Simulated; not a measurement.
## Bands, cutoff and cost in G0W0 for HfS2/HfS2 (1T multilayer)

Wanted: a G0W0 gap for HfS2/HfS2 (1T multilayer) that is converged in bands and cutoff, or an estimate of the limit.

Calculated with an electronic-structure code; G0W0 on PBE, plane waves, PAW; PAW set soft_1.

## 1. Starting point

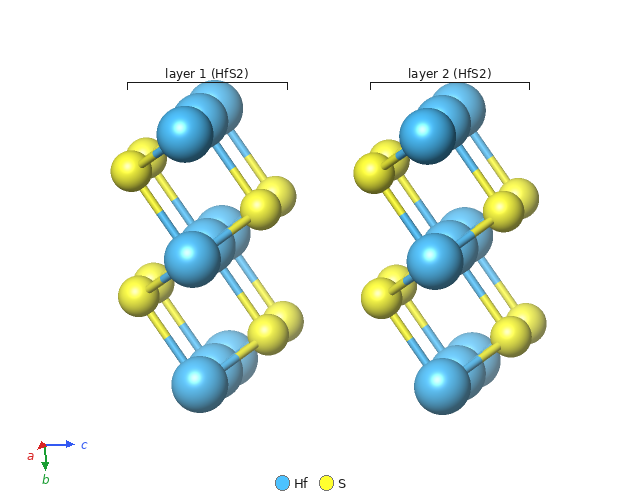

The cell as given, from the side, with the c axis across the page (hafnium blue, sulfur yellow). 2×2×1 cells are drawn. Some periodic images of atoms are drawn too.

The cell holds 6 atoms: 2 Hf and 4 S. Its edges and angles: a = 3.617 Å, b = 3.617 Å, c = 40.600 Å, α = 90.0°, β = 90.0°, γ = 120.0°. Regions: layer 1 (HfS2), 3 atoms (1 Hf and 2 S); layer 2 (HfS2), 3 atoms (1 Hf and 2 S). Vacuum lies along c.

The structure was relaxed with PBE-D3(BJ). The runs that relaxed it are not among those shown. Spin-orbit coupling is left out unless a step names it. The Coulomb interaction is cut off across the vacuum.

## 2. 244 empty bands, screening to 38 eV

Now the one-shot GW correction: screening in the RPA, then the self-energy of the levels asked for. This step takes PAW set soft_1 files.

input.yaml

```yaml
crystal:
  lattice:
    - [3.616616676, 0.0, 0.0]
    - [-1.808308338, 3.1320819172, 0.0]
    - [0.0, 0.0, 40.6]
  atoms:
    - { symbol: Hf, position: [0.0, 0.0, 0.4287755738] }
    - { symbol: S, position: [0.3333333333, 0.6666666667, 0.4645419656] }
    - { symbol: S, position: [0.6666666667, 0.3333333333, 0.3929381299] }
    - { symbol: Hf, position: [0.0, 0.0, 0.5712244262] }
    - { symbol: S, position: [0.3333333333, 0.6666666667, 0.6070618701] }
    - { symbol: S, position: [0.6666666667, 0.3333333333, 0.5354580344] }
  periodic: [true, true, false]
kpoints:
  mp_grid: { grid: [6, 6, 1] }
hamiltonian:
  xc: pbe
  pseudopotentials: { kind: paw, paw: { folder: soft_1 } }
scf:
  occupations: { method: fixed }
gw:
  n_empty_bands: 244
  ecut_chi: 38
  qp_bands: [v2, c2]
  qp_kpoints: band_edges
  screening: { model: contour_deformation }
```

Run with:

```console
dft run input.yaml --threads 3 --pin off --max-ram 92160MiB --backend cuda --events-out ev --progress --plain --runs-dir out --devices 1 --max-vram 13GiB
```

Numbers of over 12 decimals in the logs are rounded to 6 here.

The program printed:

```text
GPUs: using 1 of 1 available (devices: 1).
Engine: dft, x86_64-unknown-linux-gnu
Pseudopotentials: kind: paw
Pseudopotential: Hf, paw, valence charge 26, recommended cutoff 420 eV (normal), soft_1/Hf.paw
Pseudopotential: S, paw, valence charge 6, recommended cutoff 420 eV (normal), soft_1/S.paw
Functional definition: PBE
  parameter kappa = 0.804
  parameter beta = 0.066725
  exchange = pbe_x(kappa = kappa, mu = beta*pi^2/3)
  correlation = pbe_c(beta = beta)
device memory: the entry about to start is reckoned to put 4.4 GiB on a device that reports 51.1 GiB free (of which the cap on the GPU budget leaves the run 13.0 GiB)
GPU FFT provider: cuFFT
GPU libraries: cuBLAS 13.8.2, cuFFT 12.4.0, cuSOLVER 12.3.4
Crystal: 6 atoms, lattice volume = 459.898 Å³
Basis set: ecut = 420 eV, 8871 PW (Γ)
Bands: 46, of which v1, the nominal top of the filled ones, is band 38 counted from 1 (37 counted from 0)
Symmetry: 12 space group operations
Space group: P-3m1 (ITA 164), of the structure as read, at distance tolerance 7.7e-5 Å
k-points: 7 of 36
Non-local potential: Hf, projectors of the file, l = 0: 3, l = 1: 2, l = 2: 2, l = 3: 3
Non-local potential: S, projectors of the file, l = 0: 2, l = 1: 2, l = 2: 1
PAW form: soft (Blöchl's): semilocal exchange-correlation on the pseudo side does not see the compensation charge
PAW one-centre angular grid: Hf, 590 points (default); XC on 64 Gauss nodes
PAW one-centre angular grid: S, 110 points (default); XC on 64 Gauss nodes
Initial density: superposition of atomic densities (neutral atoms: chi_scale 0, normalization atom)
Initial wavefunctions: pseudopotential atomic-orbital guess
GPU buffer pool allocated for 180000 grid points (all kernels)
GPU transforms: local potential and band sums: pruned to the plane-wave sphere, on 25×25×270
Functional: x = pbe(κ = 0.804, μ = 0.219515), c = pbe(β = 0.066725)
SCF iter   1: F=—  HF=-35063.762370 eV  |F-HF|=—  |Δ(HF+E_count)|=         —  Δρ=2.84e-2  dr2=5.95e0  ethr=3.10e-3  ⟨swp⟩=7.0  Hψ=1566  notcnv=0  defer=39
preconditioner: auto → Resta (q_TF=auto, 2.021 Å⁻¹)  ε∞=2.3  [insulator: Δε(μ)=2.102 eV  Ē_g=11.602 eV  n_scr=44 (ndim 8)  ℏωp=13.4 eV  f_vac=0.699  ε∞_Penn≈2.3  vacuum switching on, ρ_ref=9.8e-3 e/Å³]
SCF iter   2: F=—  HF=-35062.115223 eV  |F-HF|=—  |Δ(HF+E_count)|=    1.65e0  Δρ=1.11e-2  dr2=6.61e-1  ethr=3.10e-3  ⟨swp⟩=4.3  Hψ=785  notcnv=0  defer=37
SCF iter   3: F=—  HF=-35062.009864 eV  |F-HF|=—  |Δ(HF+E_count)|=   1.05e-1  Δρ=5.63e-3  dr2=1.32e-1  ethr=8.69e-4  ⟨swp⟩=3.4  Hψ=747  notcnv=0  defer=40
SCF iter   4: F=—  HF=-35062.010176 eV  |F-HF|=—  |Δ(HF+E_count)|=   3.12e-4  Δρ=2.48e-3  dr2=1.75e-2  ethr=1.74e-4  ⟨swp⟩=3.3  Hψ=607  notcnv=0  defer=42
SCF iter   5: F=—  HF=-35062.014113 eV  |F-HF|=—  |Δ(HF+E_count)|=   3.94e-3  Δρ=6.09e-4  dr2=7.09e-3  ethr=2.30e-5  ⟨swp⟩=3.9  Hψ=737  notcnv=0  defer=42
SCF iter   6: F=—  HF=-35062.012641 eV  |F-HF|=—  |Δ(HF+E_count)|=   1.47e-3  Δρ=2.97e-4  dr2=1.83e-3  ethr=9.33e-6  ⟨swp⟩=4.1  Hψ=636  notcnv=0  defer=42
SCF iter   7: F=—  HF=-35062.012380 eV  |F-HF|=—  |Δ(HF+E_count)|=   2.62e-4  Δρ=1.25e-4  dr2=7.27e-5  ethr=2.41e-6  ⟨swp⟩=3.1  Hψ=577  notcnv=0  defer=42
SCF iter   8: F=—  HF=-35062.012407 eV  |F-HF|=—  |Δ(HF+E_count)|=   2.77e-5  Δρ=5.38e-5  dr2=1.11e-5  ethr=9.56e-8  ⟨swp⟩=3.1  Hψ=759  notcnv=0  defer=42
SCF iter   9: F=—  HF=-35062.012416 eV  |F-HF|=—  |Δ(HF+E_count)|=   8.65e-6  Δρ=1.72e-5  dr2=9.33e-7  ethr=1.46e-8  ⟨swp⟩=3.0  Hψ=637  notcnv=0  defer=42
SCF iter  10: F=—  HF=-35062.012416 eV  |F-HF|=—  |Δ(HF+E_count)|=   6.97e-8  Δρ=6.10e-6  dr2=1.26e-7  ethr=1.23e-9  ⟨swp⟩=3.3  Hψ=773  notcnv=0  defer=42
SCF iter  11: F=-35062.012416 eV  HF=-35062.012416 eV  |F-HF|=5.02e-9  |Δ(HF+E_count)|=   5.47e-8  Δρ=1.31e-6  dr2=1.01e-8  ethr=1.32e-10  ⟨swp⟩=22.4  Hψ=1790  notcnv=0
SCF 1 converged in 11 iterations: F = -35062.012416 eV  dr2 = 1.01e-8
  greatest PAW one-centre occupation: 0.999 electrons in one spin orbital (limit 2), on the Hf atom at site 3 (counted from 0), in its partial waves of l = 0
device memory: the entry about to start is reckoned to put 5.5 GiB (of the 5.5 GiB reckoned in all, the device holds 0.1 GiB already) on a device that reports 52.6 GiB free (of which the cap on the GPU budget leaves the run 12.9 GiB)
NSCF: frozen V_eff on 7 k-points
the band table was solved once the SCF had ended and its energy, with any forces and stress, was formed, with the checks that follow a solve (1824 applications of the Hamiltonian). They found nothing against the state; the energy, forces and stress were not computed again (output.eigenvalues in the input reference)
device memory: the entry about to start is reckoned to put 5.0 GiB on a device that reports 52.1 GiB free (of which the cap on the GPU budget leaves the run 13.0 GiB)
NSCF: frozen V_eff on 7 k-points
G₀W₀ screening: q 1/7
[... further progress lines ...]
SCF converged after 11 iterations
Free energy (F): -35062.012416 eV
Harris-Foulkes:  -35062.012416 eV  (|F-HF|=5.02e-9)
Internal energy: -35062.012416 eV  (E = F + TS)
E sigma→0 (E₀):  -35062.012416 eV
Fermi energy:    -6.320557 eV
--- Per-component energies (eV) ---
  E_band       = -1580.692374
  E_kinetic    = 1232.901124
  E_local      = -324772.496442  (includes V_loc(G=0)·N_el)
  E_nonlocal   = 260.165323
  E_hartree    = 161347.964469
  E_xc         = -888.015676
  E_vxc        = -839.398143  (∫ρ·V_xc dr)
  E_paw        = -17829.693507  (= ΣΔE_a)
  E_vpaw       = -157.808302  (= ΣTr[D̂ρ^β])
  E_aug_tail   = 0.000164  (compensation charges beyond the density's cutoff)
  E_ewald      = 145587.162130
  E_smearing   = -0.000000  (= −TS)
  E_closure    = 0.000000  (closes the sum)
  Σ components = -35062.012416   (vs F -35062.012416, Δ=0.00e0)
--- Band table (eV; the first three rows and the last of 7) ---
  k-point 0: bands = [... 34 lower, -6.4060, -6.4060, -6.3206, -6.3206, -4.3107, -4.3107, -4.2834, -4.2834, ... 4 higher]
  k-point 1: bands = [... 34 lower, -7.0803, -7.0085, -6.8931, -6.5506, -4.4491, -4.4261, -3.5250, -3.5141, ... 4 higher]
  k-point 2: bands = [... 34 lower, -7.5052, -7.4747, -7.3372, -7.0428, -4.9864, -4.9189, -2.6256, -2.5731, ... 4 higher]
  k-point 6: bands = [... 34 lower, -8.3465, -8.1517, -8.1517, -8.0210, -3.5916, -3.4826, -2.8496, -2.8496, ... 4 higher]
--- G₀W₀: contour deformation, 7 samples at zero and on the imaginary axis and 1 off it, 36 q-points, 244 empty bands' worth ---
  eigenvalues of the whole cell's RPA ε∞ on this k-mesh (on a slab, of 1 + 4πα/V) = 1.2271, 4.1363, 4.1363; static W/v taken at q = 0 is 0.413635
  bands read: the sum over 282 bands ends inside a degenerate multiplet in 1 slot, whose members it reads at an even weight; the widest, k=6: bands 282 to 284 (counted from 1) at 1/3 each
  gw.qp_kpoints: band_edges: 4 of 7 stored k-points solved, in 1 pass; an edge of the gap read off the rows below is read off those points alone
    valence top: of the k-points left out ik 4 came nearest to being solved in a further pass, in band 38 (counted from 1, as in the quasiparticle table): it holds the edge there only if its correction is more favourable than any solved in that band by at least 0.575 eV; those differ by 0.133 eV
    conduction bottom: of the k-points left out ik 5 came nearest to being solved in a further pass, in band 39 (counted from 1, as in the quasiparticle table): it holds the edge there only if its correction is more favourable than any solved in that band by at least 0.885 eV; those differ by 0.153 eV
    ik  band        ε_KS         Σx   Σc(E_QP)       V_xc       Z   E_QP_lin       E_QP  E_QP is
     0    37     -6.3206   -18.6553     2.1666   -16.3849  0.7448    -6.4246    -6.4244  root
     0    38     -6.3206   -18.6553     2.1666   -16.3849  0.7448    -6.4246    -6.4244  root
     0    39     -4.3107   -10.7408    -4.1954   -15.8693  0.7463    -3.3463    -3.3776  root
     0    40     -4.3107   -10.7408    -4.1954   -15.8693  0.7463    -3.3463    -3.3776  root
     1    37     -6.8931   -18.1711     2.1028   -15.9265  0.7399    -7.0355    -7.0350  root
     1    38     -6.5506   -18.1255     2.3185   -15.6517  0.7368    -6.7065    -6.7059  root
     1    39     -4.4491   -10.4582    -3.9623   -15.2927  0.7482    -3.5505    -3.5768  root
     1    40     -4.4261   -10.4575    -3.9945   -15.3287  0.7469    -3.5224    -3.5494  root
     2    37     -7.3372   -18.4049     2.4481   -15.7398  0.7344    -7.5557    -7.5541  root
     2    38     -7.0428   -18.1673     2.4835   -15.4885  0.7301    -7.2393    -7.2381  root
     2    39     -4.9864   -10.0675    -3.6871   -14.5547  0.7521    -4.1665    -4.1862  root
     2    40     -4.9189   -10.2427    -3.6361   -14.6908  0.7510    -4.0864    -4.1068  root
     3    37     -7.3695   -18.1400     2.6081   -15.2919  0.7263    -7.6114    -7.6095  root
     3    38     -7.3365   -18.6634     2.6100   -15.8162  0.7344    -7.5754    -7.5736  root
     3    39     -5.1812   -10.2197    -3.5062   -14.5061  0.7521    -4.3830    -4.4009  root
     3    40     -5.1078   -10.3718    -3.4672   -14.6338  0.7512    -4.2940    -4.3129  root
```

Elapsed: 20 s, on 1 × NVIDIA H100 80GB HBM3 (shared by 6 runs) with 3 threads of AMD EPYC 7R13 (Zen 3), shared host; peak memory 1.6 GiB.

In the SCF lines HF is the Harris–Foulkes energy and dr2 the Hartree energy of the density residual, in eV; the loop may stop once dr2 is under the threshold and the program's other checks hold. Hψ counts applications of the Hamiltonian.

This step gave:

- bands summed: 282
- plane waves in the screening matrix: 227
- q-points in the mesh: 36
- G0W0 gap on the mesh: 2.023 eV
- k of the valence top: 0, 0, 0
- k of the conduction bottom: 0, -0.5, 0
- starting gap on the mesh: 1.139 eV
- Z at the valence top: 0.7448
- Z at the conduction bottom: 0.7521
- least direct G0W0 gap on the computed points: 3.047 eV

The gap on the mesh goes from 1.14 eV to 2.02 eV, a correction of +0.88 eV. Between the two edge states, bare exchange in place of the xc potential would open the gap by 6.56 eV, and correlation takes back 5.67 eV.

## 3. 611 empty bands, screening to 70 eV

Another rung: the empty bands reach about as high as the screening cutoff, so the two stay in balance.

Changes to input.yaml since step 2:

```diff
@@ -20,5 +20,6 @@
   occupations: { method: fixed }
+  convergence: { dr2_threshold: 1.0e-10 }
 gw:
-  n_empty_bands: 244
-  ecut_chi: 38
+  n_empty_bands: 611
+  ecut_chi: 70.0
   qp_bands: [v2, c2]
```

The program printed:

```text
GPUs: using 1 of 1 available (devices: 1).
[...]
GPU FFT provider: cuFFT
GPU libraries: cuBLAS 13.8.2, cuFFT 12.4.0, cuSOLVER 12.3.4
Crystal: 6 atoms, lattice volume = 459.898 Å³
Basis set: ecut = 420 eV, 8871 PW (Γ)
Bands: 46, of which v1, the nominal top of the filled ones, is band 38 counted from 1 (37 counted from 0)
[... 1 set-up line as in the run before ...]
[...]
k-points: 7 of 36
[...]
GPU buffer pool allocated for 180000 grid points (all kernels)
[...]
SCF iter   1: F=—  HF=-35063.762370 eV  |F-HF|=—  |Δ(HF+E_count)|=         —  Δρ=2.84e-2  dr2=5.95e0  ethr=3.10e-3  ⟨swp⟩=7.0  Hψ=1566  notcnv=0  defer=39
[...]
SCF iter  14: F=-35062.012416 eV  HF=-35062.012416 eV  |F-HF|=4.87e-10  |Δ(HF+E_count)|=  6.55e-11  Δρ=5.13e-8  dr2=1.21e-11  ethr=1.00e-12  ⟨swp⟩=3.6  Hψ=871  notcnv=0
SCF 1 converged in 14 iterations: F = -35062.012416 eV  dr2 = 1.21e-11
[...]
NSCF: frozen V_eff on 7 k-points
[...]
G₀W₀ screening: q 1/7
[... further progress lines ...]
SCF converged after 14 iterations
Free energy (F): -35062.012416 eV
[...]
Internal energy: -35062.012416 eV  (E = F + TS)
E sigma→0 (E₀):  -35062.012416 eV
Fermi energy:    -6.320521 eV
[...]
--- Band table (eV; the first three rows and the last of 7) ---
  k-point 0: bands = [... 34 lower, -6.4059, -6.4059, -6.3205, -6.3205, -4.3107, -4.3107, -4.2834, -4.2834, ... 4 higher]
  k-point 1: bands = [... 34 lower, -7.0803, -7.0085, -6.8931, -6.5506, -4.4491, -4.4261, -3.5250, -3.5141, ... 4 higher]
  k-point 2: bands = [... 34 lower, -7.5051, -7.4747, -7.3372, -7.0428, -4.9864, -4.9189, -2.6256, -2.5731, ... 4 higher]
  k-point 6: bands = [... 34 lower, -8.3465, -8.1517, -8.1517, -8.0209, -3.5916, -3.4826, -2.8496, -2.8496, ... 4 higher]
[...]
0    37     -6.3205   -18.6552     1.8642   -16.3849  0.7359    -6.7310    -6.7267  root
     0    38     -6.3205   -18.6552     1.8642   -16.3849  0.7359    -6.7310    -6.7267  root
     0    39     -4.3107   -10.7408    -4.4539   -15.8693  0.7401    -3.6208    -3.6361  root
     0    40     -4.3107   -10.7408    -4.4539   -15.8693  0.7401    -3.6208    -3.6361  root
     1    37     -6.8931   -18.1711     1.8217   -15.9265  0.7318    -7.3211    -7.3160  root
     1    38     -6.5506   -18.1255     2.0414   -15.6517  0.7276    -6.9884    -6.9830  root
     1    39     -4.4491   -10.4582    -4.2105   -15.2927  0.7420    -3.8127    -3.8252  root
     1    40     -4.4261   -10.4575    -4.2434   -15.3287  0.7407    -3.7854    -3.7984  root
[...]
3    37     -7.3695   -18.1399     2.3544   -15.2918  0.7175    -7.8720    -7.8631  root
     3    38     -7.3365   -18.6633     2.3376   -15.8162  0.7264    -7.8546    -7.8460  root
     3    39     -5.1812   -10.2197    -3.7382   -14.5062  0.7460    -4.6248    -4.6330  root
     3    40     -5.1078   -10.3718    -3.7041   -14.6338  0.7448    -4.5412    -4.5498  root
```

Wall time 36 s (1 × NVIDIA H100 80GB HBM3 (shared by 6 runs) with 3 threads); peak memory 2.4 GiB.

This step gave:

| Property | Result |
| --- | --- |
| bands summed | 649 |
| plane waves in the screening matrix | 661 |
| q-points in the mesh | 36 |
| G0W0 gap on the mesh | 2.094 eV |
| k of the valence top | 0, 0, 0 |
| k of the conduction bottom | 0, -0.5, 0 |
| starting gap on the mesh | 1.139 eV |
| Z at the valence top | 0.7359 |
| Z at the conduction bottom | 0.7460 |
| least direct G0W0 gap on the computed points | 3.081 eV |

Against the run with 6×6×1 mesh, 244 empty bands, screening to 38 eV, PAW set soft_1 files, the gap moves by +0.07 eV.

## 4. The runs together

Times are wall times on 1 × NVIDIA H100 80GB HBM3 (shared by 6 runs) with 3 threads of AMD EPYC 7R13 (Zen 3), shared host, good to a factor of about two.

| mesh | files | frequency | bands summed | cutoff (eV) | start (eV) | G0W0 (eV) | time | host memory (GiB) |
| --- | --- | --- | --- | --- | --- | --- | --- | --- |
| 6×6×1 | PAW set soft_1 | contour deformation | 282 | 38 | 1.139 | 2.023 | 20 s | 1.6 |
| 6×6×1 | PAW set soft_1 | contour deformation | 649 | 70 | 1.139 | 2.094 | 36 s | 2.4 |

How the two edges are built up, in eV (the quasiparticle level is the starting level plus Σx plus Σc less Vxc):

| run | edge | start | Σx | Σc | Vxc | Z | QP |
| --- | --- | --- | --- | --- | --- | --- | --- |
| 282 bands | valence top | -6.32 | -18.66 | 2.17 | -16.38 | 0.74 | -6.42 |
| 282 bands | conduction bottom | -5.18 | -10.22 | -3.51 | -14.51 | 0.75 | -4.40 |
| 649 bands | valence top | -6.32 | -18.66 | 1.86 | -16.38 | 0.74 | -6.73 |
| 649 bands | conduction bottom | -5.18 | -10.22 | -3.74 | -14.51 | 0.75 | -4.63 |

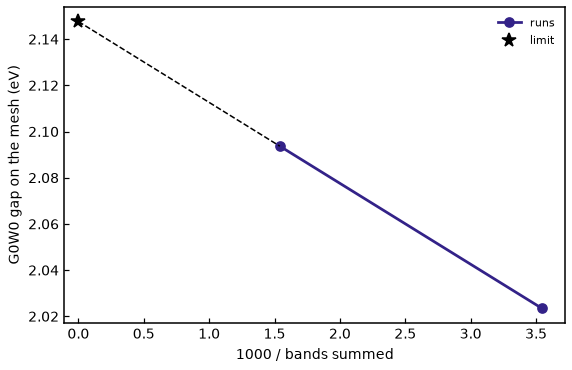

The gap against one over the number of bands; the dashed line carries the two highest rungs to the limit.

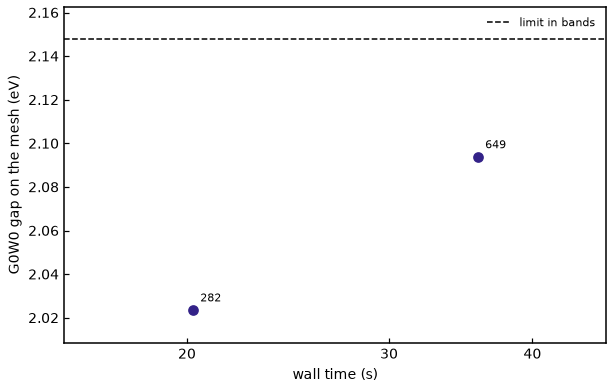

Result against wall time.

## 5. Results

```
282 bands, 38 eV                    : 2.023 eV
649 bands, 70 eV                    : 2.094 eV
estimated limit in bands and cutoff : 2.15 eV
mesh and start                      : 6×6×1, PBE
```

In words: A line in one over the bands through the two rungs gives 2.15 eV, +0.05 eV from the top rung; with two points alone it is an unchecked estimate. The rungs stand 0.12 eV (282 bands) and 0.05 eV (649 bands) from it. From 282 to 649 bands the gap moves by +0.07 eV. Σc changes by −0.30 eV at the valence top and −0.23 eV at the conduction bottom, so the levels themselves move more than the gap between them. The mesh in the plane is coarse for a sheet; gap and any exciton binding can still move on denser ones. The many-body steps are scalar-relativistic: spin-orbit coupling is not in them.

[Paths, hosts, dates, memory and timing lines, banners, echoed tables and standing remarks are left out of the program output.]

[Logs are printed without paths, hosts, clocks, repeated set-up lines and the standing remarks that a program may print on its own settings, such as how far it seeks lower states.]

[Runs of the session that timed out or met a known fault of the program may be left out.]

[Cells called generated may have been cut or substituted from an entry of the Crystallography Open Database or the Materials Project.]

[Hosts, paths, dates, database ids (printed as entryN), source tags and the programs' standing remarks are cut or masked in the printed files.]
